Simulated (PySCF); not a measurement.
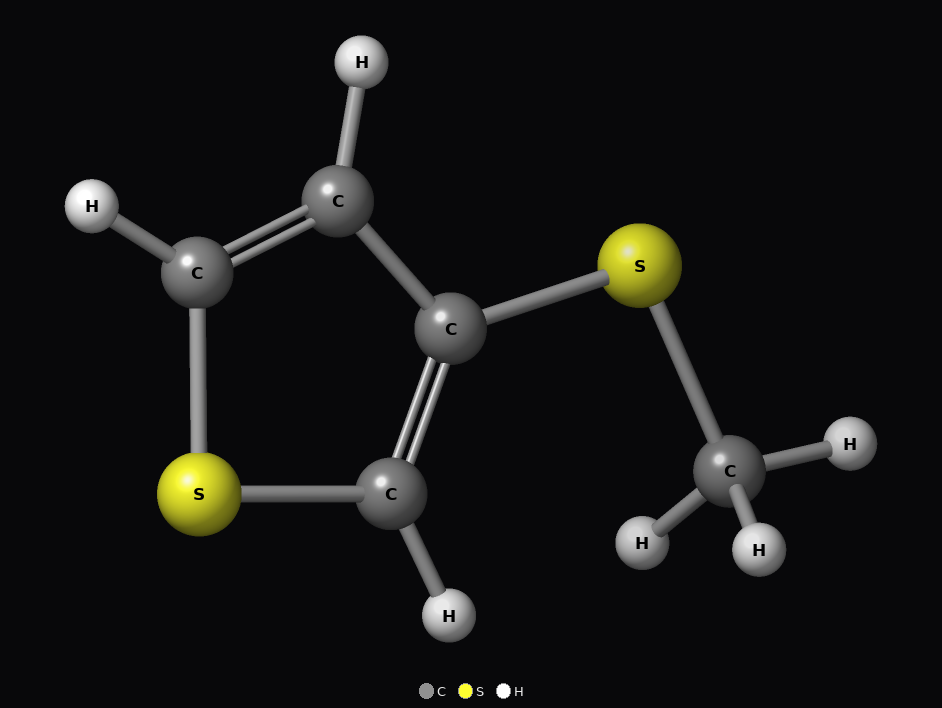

Source: calculation with PySCF.

The picture shows a molecular structure as a ball-and-stick model. Double and triple bonds are drawn as two and three sticks.

Count the atoms of each element.

C₅H₆S₂, 13 atoms: 5 carbon, 6 hydrogen and 2 sulfur.

Count the bonded pairs by element.

6 C–H, 4 C–S, 3 C–C.

What is its SMILES?

CSc1ccsc1

Does it have rings?

Independent rings (smallest set): 1 of 5 members, 1 of them aromatic.

The PBE0-D3(BJ)/def2-SVP geometry optimisation behind this (13 atoms in its input) took 40 s of wall time on one thread (processor not recorded).
